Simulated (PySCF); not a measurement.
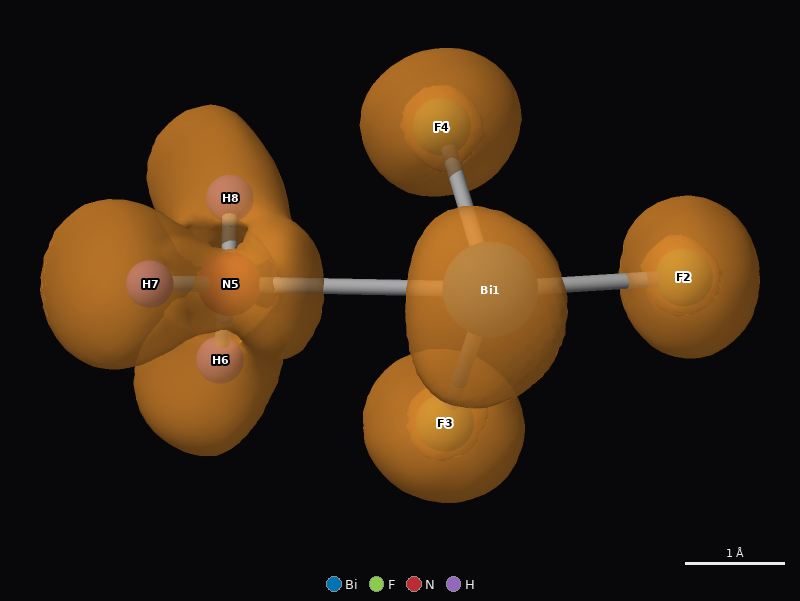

Figure. BiF3H3N (Bi(F)3(NH3)). Isosurface of the ELF at 0.75 (orange), seen across its widest extent. Only the valence region is drawn (cores and ρ < 0.01 e/Å³ removed).

Core potentials replace the inner electrons of Bi.

Computed with PySCF, RKS PBE0, Bi def2-SVP with ECP60, F def2-SVP, N def2-SVP, H def2-SVP; non-relativistic Hamiltonian with scalar-relativistic core potentials where named; density fitting.

The calculation's input:

```
mol = gto.M(atom='''
Bi     0.27167     0.81663     0.07122
F      1.31680    -0.37504     1.35985
F     -1.52967     0.27334     0.84897
F      0.30113    -0.61449    -1.38045
N     -1.59053     1.38865    -1.74270
H     -2.42505     1.16151    -1.20066
H     -1.79300     2.18710    -2.34155
H     -1.38705     0.57823    -2.33139''',
    basis={'Bi': 'def2-SVP', 'F': 'def2-SVP', 'N': 'def2-SVP', 'H': 'def2-SVP'},
    ecp={'Bi': 'def2-SVP'},
    charge=0, spin=0)
mf = dft.RKS(mol, xc='PBE0')
mf.grids.atom_grid = (75, 302)  # f atoms: at least (60, 302), unpruned
mf = mf.density_fit()  # Bi def2-universal-JKFIT, F def2-universal-JKFIT, N def2-universal-JKFIT, H def2-universal-JKFIT
mf.conv_tol = 1e-09; mf.max_cycle = 55
mf.kernel(dm0)
```

Launched as:

```sh
OMP_NUM_THREADS=2 python run.py
```

### Where are the electrons localised?

The ELF exceeds this value in one lobe on Bi, pointing away from the bonds (lone pairs), three regions wrapped around F (the valence shell of each) and one joined region spread over several atoms (H, N), in which their bonds and any lone pairs are merged.

Values along some short contacts:
Bi–F (2.04 Å): the ELF peaks at about 0.80 in the valence shell of F, 0.5 Å from its nucleus, and drops to about 0.15 between the two atoms. Bi–N (2.66 Å): the ELF peaks at about 0.95 in the valence shell of N, 0.7 Å from its nucleus, and drops to about 0.15 between the two atoms.

Timing: the PySCF run behind this (8 atoms in its input) needed 12 s of wall time on 2 threads of Arm Neoverse V2. The host was shared with other jobs.
